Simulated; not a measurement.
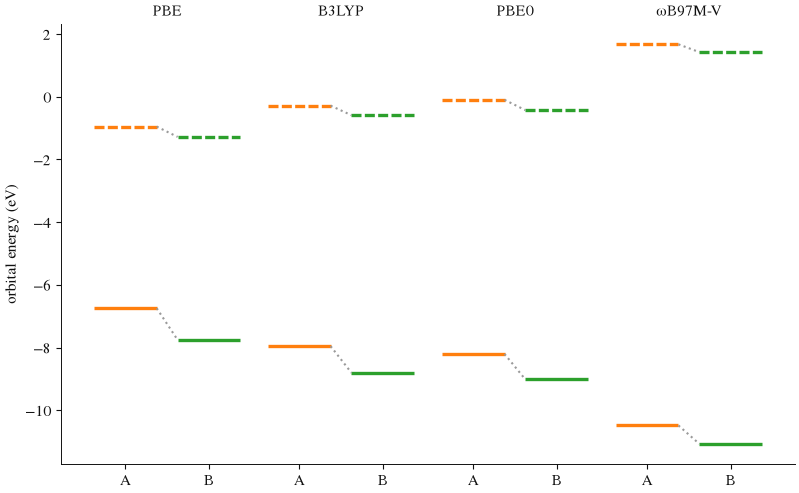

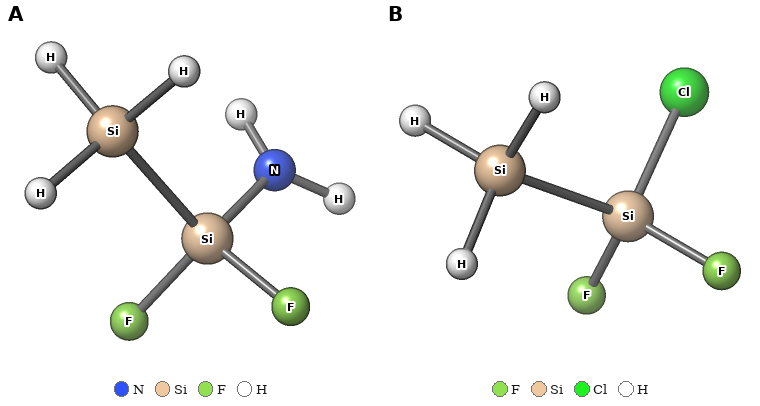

One change: A, Si₂NH₅F₂ (SMILES N[Si](F)(F)[SiH3]), becomes B, Si₂H₃ClF₂ (SMILES F[Si](F)([SiH3])Cl). NH₂ on Si is replaced by Cl. HOMO (solid) and LUMO (dashed) computed in def2-TZVPP at PBE0-D4/def2-TZVP geometries, both minima by their frequencies, gas phase. Empty levels above zero depend strongly on the basis.

What does the change do to HOMO and LUMO?

Answer. PBE: the HOMO falls by 1.01 eV, the LUMO falls by 0.33 eV, and the separation goes from 5.80 to 6.47 eV. B3LYP: the HOMO falls by 0.85 eV, the LUMO falls by 0.31 eV, and the separation goes from 7.67 to 8.22 eV. PBE0: the HOMO falls by 0.81 eV, the LUMO falls by 0.33 eV, and the separation goes from 8.11 to 8.59 eV. ωB97M-V: the HOMO falls by 0.59 eV, the LUMO falls by 0.25 eV, and the separation goes from 12.16 to 12.50 eV.

Do the functionals agree on the effect?

Answer. They agree on the direction for both levels; the HOMO shift lies between −1.01 and −0.59 eV and the LUMO shift between −0.33 and −0.25 eV, while the separations themselves differ by up to 6.4 eV between functionals.
